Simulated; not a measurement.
# Single-point calculation of Sr$_{3}$Rh

Sr$_{3}$Rh (Cc, 8 atoms in the cell), computed with DFT PBE, scalar-relativistic, plane waves, PAW, no spin polarisation.

The structure was made by swapping elements on the sites of another compound; it need not be a known phase. It belongs to a series of runs on one base structure; here: the structure that the rattled A15 type (Pm-3n, No. 223) fell into. Figures and captions count atoms from 1; the log counts them from 0 in places.

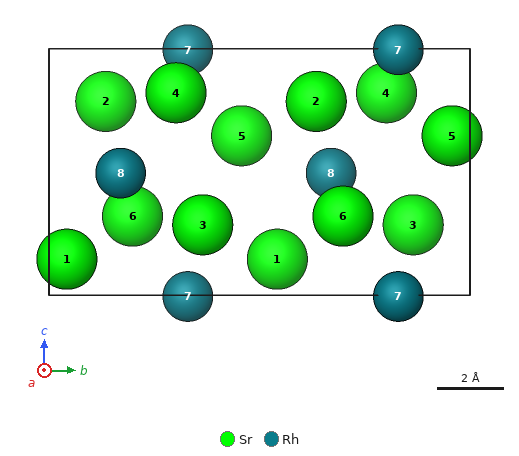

The input geometry (spheres-only view of the cell 2 times as large as that of the calculation, set on its symmetry axes, along the a axis; atoms are numbered from 1 in the order of the input).

Input file:
```yaml
crystal:
  lattice:
    - [3.0987571912, -6.44272202, 0.0]
    - [3.0987571912, 6.44272202, 0.0]
    - [-1.2647834811, 0.0, 7.5522850652]
  atoms:
    - { symbol: Sr, position: [0.108948456, 0.1938481685, 0.8530767757] }
    - { symbol: Sr, position: [0.5225670056, 0.7922507545, 0.2138024248] }
    - { symbol: Sr, position: [0.7922507545, 0.5225670056, 0.7138024248] }
    - { symbol: Sr, position: [0.8152106414, 0.4185001635, 0.1786797419] }
    - { symbol: Sr, position: [0.1938481685, 0.108948456, 0.3530767757] }
    - { symbol: Sr, position: [0.4185001635, 0.8152106414, 0.6786797419] }
    - { symbol: Rh, position: [0.2442873762, 0.9040263873, 0.0043372887] }
    - { symbol: Rh, position: [0.9040263873, 0.2442873762, 0.5043372887] }
basis:
  ecutwfc: 420
kpoints:
  mp_grid: { grid: [4, 4, 4] }
hamiltonian:
  xc: pbe
scf:
  occupations: { method: gaussian, width: 0.1 }
  lower_state_search: "off"
output:
  forces: true
  stress: true
  eigenvalues: true
```

Hardware: 1 thread of Intel Xeon (Granite Rapids), 128 GiB of memory available, shared host.

Launched with:
```bash
dft run input.yaml --threads 1 --pin off --max-ram 2560MiB --backend cpu --events-out ev --progress --plain --runs-dir out
```

What the program printed:
```
Engine: dft, x86_64-unknown-linux-gnu
Pseudopotentials: kind: paw
Pseudopotential: Sr, paw, valence charge 10, recommended cutoff 420 eV (normal), Sr.paw
Pseudopotential: Rh, paw, valence charge 17, recommended cutoff 420 eV (normal), Rh.paw
Functional definition: PBE
  parameter kappa = 0.804
  parameter beta = 0.06672455060314922
  exchange = pbe_x(kappa = kappa, mu = beta*pi^2/3)
  correlation = pbe_c(beta = beta)
Crystal: 8 atoms, lattice volume = 301.554 Å³
Basis set: ecut = 420 eV, 5871 PW (Γ), exchange–correlation on 96×96×108 points (8 copies of the dense FFT grid, shifted against one another)
Bands: 57, of which v1, the nominal top of the filled ones, is band 47 counted from 1 (46 counted from 0)
Symmetry: 2 space group operations
Space group: Cc (ITA 9), of the structure as read, at distance tolerance 6.7e-5 Å
k-points: 24 of 64 (time reversal used)
Non-local potential: Sr, projectors of the file, l = 0: 3, l = 1: 2, l = 2: 2
Non-local potential: Rh, projectors of the file, l = 0: 3, l = 1: 2, l = 2: 2, l = 3: 1
PAW form: soft (Blöchl's): semilocal exchange-correlation on the pseudo side does not see the compensation charge
PAW one-centre angular grid: Sr, 110 points (default); XC on 64 Gauss nodes
PAW one-centre angular grid: Rh, 590 points (default); XC on 64 Gauss nodes
Initial density: superposition of atomic densities (neutral atoms: chi_scale 0, normalization atom), corrected by the library's trained network
Initial wavefunctions: pseudopotential atomic-orbital guess
Functional: x = pbe(κ = 0.804, μ = 0.2195149727645171), c = pbe(β = 0.06672455060314922)
SCF iter   1: F=—  HF=-34072.021955 eV  |F-HF|=—  |Δ(HF+E_count)|=         —  Δρ=2.48e-3  dr2=2.89e-2  ethr=1.77e-3  ⟨swp⟩=11.1  Hψ=6919  notcnv=0
preconditioner: auto → Kerker (q_TF=auto, 2.247 Å⁻¹)  [metal: Δε(μ)=0.064 eV  Ē_g=2.672 eV  σ=0.100 eV  W_gap=0.35  n_scr=56 (ndim 8)  ℏωp=11.7 eV  f_vac=0.000  D(μ)=4.79/eV (n_scr^D=22)]
SCF iter   2: F=—  HF=-34072.033376 eV  |F-HF|=—  |Δ(HF+E_count)|=   1.14e-2  Δρ=1.39e-3  dr2=9.41e-3  ethr=3.07e-5  ⟨swp⟩=3.5  Hψ=2867  notcnv=0
SCF iter   3: F=—  HF=-34072.032760 eV  |F-HF|=—  |Δ(HF+E_count)|=   6.16e-4  Δρ=8.95e-4  dr2=5.52e-3  ethr=1.00e-5  ⟨swp⟩=2.0  Hψ=1660  notcnv=0
SCF iter   4: F=—  HF=-34072.032285 eV  |F-HF|=—  |Δ(HF+E_count)|=   4.75e-4  Δρ=3.05e-4  dr2=6.19e-4  ethr=5.87e-6  ⟨swp⟩=1.5  Hψ=1382  notcnv=0
SCF iter   5: F=—  HF=-34072.032191 eV  |F-HF|=—  |Δ(HF+E_count)|=   9.40e-5  Δρ=1.35e-4  dr2=8.34e-5  ethr=6.59e-7  ⟨swp⟩=2.5  Hψ=2032  notcnv=0
SCF iter   6: F=—  HF=-34072.032213 eV  |F-HF|=—  |Δ(HF+E_count)|=   2.19e-5  Δρ=3.82e-5  dr2=9.62e-6  ethr=8.87e-8  ⟨swp⟩=2.0  Hψ=1942  notcnv=0
SCF iter   7: F=—  HF=-34072.032212 eV  |F-HF|=—  |Δ(HF+E_count)|=   4.48e-7  Δρ=1.50e-5  dr2=1.50e-6  ethr=1.02e-8  ⟨swp⟩=2.1  Hψ=1537  notcnv=0
SCF iter   8: F=-34072.032212 eV  HF=-34072.032212 eV  |F-HF|=2.70e-8  |Δ(HF+E_count)|=   1.48e-7  Δρ=2.46e-6  dr2=3.92e-8  ethr=1.06e-10  ⟨swp⟩=11.5  Hψ=7401  notcnv=0
SCF 1 converged in 8 iterations: F = -34072.032212 eV  dr2 = 3.92e-8
  greatest PAW one-centre occupation: 1.000 electrons in one spin orbital (limit 2), on the Rh atom at site 7 (counted from 0), in its partial waves of l = 0
```

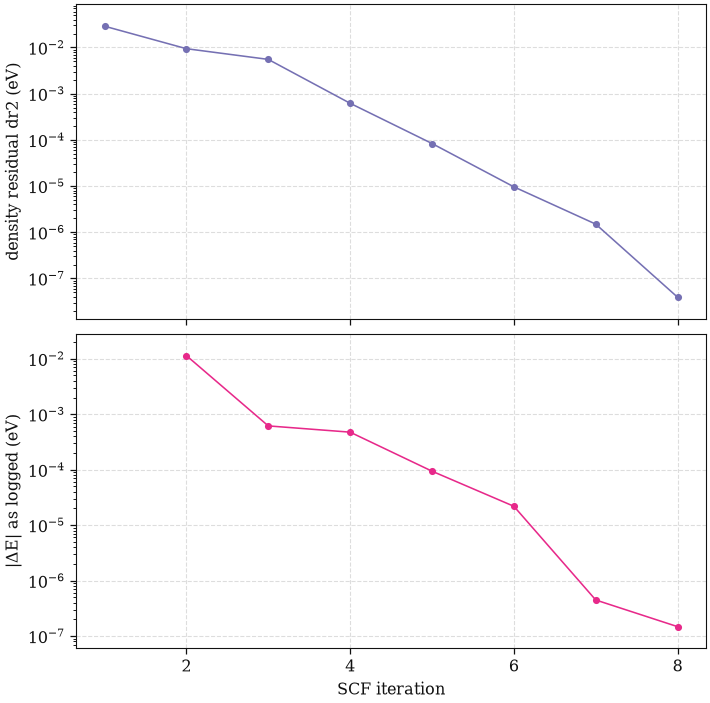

Convergence of the self-consistent field: density residual dr2 and size of the energy change against the SCF iteration. The residual falls at every step.

```
SCF converged after 8 iterations
Free energy (F): -34072.032212 eV
Harris-Foulkes:  -34072.032212 eV  (|F-HF|=2.70e-8)
Internal energy: -34072.008255 eV  (E = F + TS)
E sigma→0 (E₀):  -34072.020234 eV
Entropy (-TS):   -0.023957 eV (-2.995 meV/atom)
Fermi energy:    7.435592 eV
--- Per-component energies (eV) ---
  E_band       = -1259.031907
  E_kinetic    = 2612.278568
  E_local      = -10757.067829  (includes V_loc(G=0)·N_el)
  E_nonlocal   = 1934.439912
  E_hartree    = 3631.961027
  E_xc         = -1476.276914
  E_vxc        = -1519.226206  (∫ρ·V_xc dr)
  E_paw        = -23346.336618  (= ΣΔE_a)
  E_vpaw       = -793.392012  (= ΣTr[D̂ρ^β])
  E_aug_tail   = 0.001782  (compensation charges beyond the density's cutoff)
  E_ewald      = -6671.008185
  E_smearing   = -0.023957  (= −TS)
  E_closure    = -0.000000  (closes the sum)
  Σ components = -34072.032212   (vs F -34072.032212, Δ=0.00e0)
--- Forces (eV/Å), atoms counted from 1 ---
  atom   1  Sr    -0.00722144     0.00041602    -0.00081735
  atom   2  Sr     0.00870122    -0.00503563    -0.00228600
  atom   3  Sr     0.00870122     0.00503563    -0.00228600
  atom   4  Sr     0.00005704    -0.00148755    -0.00126283
  atom   5  Sr    -0.00722144    -0.00041602    -0.00081735
  atom   6  Sr     0.00005704     0.00148755    -0.00126283
  atom   7  Rh    -0.00151903    -0.00133794     0.00439487
  atom   8  Rh    -0.00151903     0.00133794     0.00439487
  max |Σ_I F_I| component: 5.74e-5 eV/Å
--- Stress (GPa, compression-positive) ---
        0.018430      -0.000000      -0.034842
       -0.000000      -0.011047       0.000000
       -0.034842       0.000000      -0.005491
  P = ⅓ Tr σ = 0.0006 GPa (0.006 kbar)
--- Band table (eV; the first three rows and the last of 24) ---
  k-point 0: bands = ["-69.6631", "-69.6631", "-37.6218", "-37.6216", "-37.6100", "-37.6099", "-37.5618", "-37.5618", "-28.3407", "-28.3317", "-28.3001", "-28.2921", "-28.1905", "-28.1881", "-10.5350", "-10.5237", "-10.4969", "-10.4672", "-10.4550", "-10.4420", "-10.4056", "-10.3711", "-10.3593", "-10.3339", "-10.2799", "-10.2731", "-10.1832", "-10.1633", "-10.1515", "-10.1439", "-10.1075", "-10.1034", "3.5929", "5.7165", "5.9024", "5.9772", "6.0091", "6.0109", "6.0500", "6.1157", "6.1872", "6.2450", "6.2714", "6.3655", "6.4609", "7.2617", "7.7270", "7.8884", "8.0112", "8.0472", "8.1765", "8.1934", "8.5382", "8.8186", "8.8422", "9.2396", "9.7533"]
  k-point 1: bands = ["-69.6631", "-69.6631", "-37.6217", "-37.6216", "-37.6100", "-37.6100", "-37.5618", "-37.5618", "-28.3391", "-28.3327", "-28.2991", "-28.2934", "-28.1903", "-28.1886", "-10.5208", "-10.5201", "-10.4911", "-10.4596", "-10.4475", "-10.4326", "-10.4026", "-10.3788", "-10.3582", "-10.3187", "-10.3013", "-10.2616", "-10.1868", "-10.1853", "-10.1634", "-10.1563", "-10.1088", "-10.1065", "3.8182", "5.3249", "5.7368", "5.9080", "5.9739", "5.9990", "6.0406", "6.0815", "6.1783", "6.2075", "6.2429", "6.2975", "6.9643", "7.2652", "7.7978", "7.8480", "7.9963", "8.0993", "8.2832", "8.3257", "8.6463", "8.9035", "8.9115", "9.4066", "9.7291"]
  k-point 2: bands = ["-69.6631", "-69.6631", "-37.6217", "-37.6217", "-37.6100", "-37.6100", "-37.5618", "-37.5618", "-28.3356", "-28.3356", "-28.2964", "-28.2964", "-28.1896", "-28.1896", "-10.5148", "-10.5148", "-10.4674", "-10.4674", "-10.4261", "-10.4261", "-10.3988", "-10.3988", "-10.3252", "-10.3252", "-10.2886", "-10.2886", "-10.2009", "-10.2009", "-10.1716", "-10.1716", "-10.1086", "-10.1086", "4.4447", "4.4447", "5.7894", "5.7894", "5.9733", "5.9733", "6.0897", "6.0897", "6.1856", "6.1856", "6.2877", "6.2877", "7.1753", "7.1753", "7.7684", "7.7684", "8.0743", "8.0743", "8.5790", "8.5790", "8.8390", "8.8390", "9.2213", "9.2213", "9.6857"]
  k-point 23: bands = ["-69.6631", "-69.6631", "-37.6217", "-37.6217", "-37.6100", "-37.6100", "-37.5618", "-37.5618", "-28.3337", "-28.3337", "-28.2979", "-28.2979", "-28.1900", "-28.1900", "-10.5427", "-10.5427", "-10.4458", "-10.4458", "-10.4087", "-10.4087", "-10.3868", "-10.3868", "-10.3154", "-10.3154", "-10.2886", "-10.2886", "-10.2095", "-10.2095", "-10.1805", "-10.1805", "-10.1256", "-10.1256", "5.1349", "5.1349", "5.5913", "5.5913", "5.8846", "5.8846", "6.0416", "6.0416", "6.1111", "6.1111", "6.2670", "6.2670", "6.3204", "6.3204", "7.4574", "7.4574", "8.1533", "8.1533", "8.8416", "8.8416", "9.1345", "9.1345", "9.3334", "9.3334", "9.6456"]
```

Results in brief:

| quantity | value |
| --- | --- |
| outcome | converged |
| space group (tolerance 0.01 Å) | Cc (9) |
| electrons treated | 94 |
| free energy | −34072.0322 eV |
| Fermi energy | 7.436 eV |
| gap on the k-point mesh | none (metallic) |
| pressure | 0.00 GPa |
| largest force (length of the vector) | 0.010 eV/Å |
| wall time | 16 s |
| peak memory | 0.67 GiB |
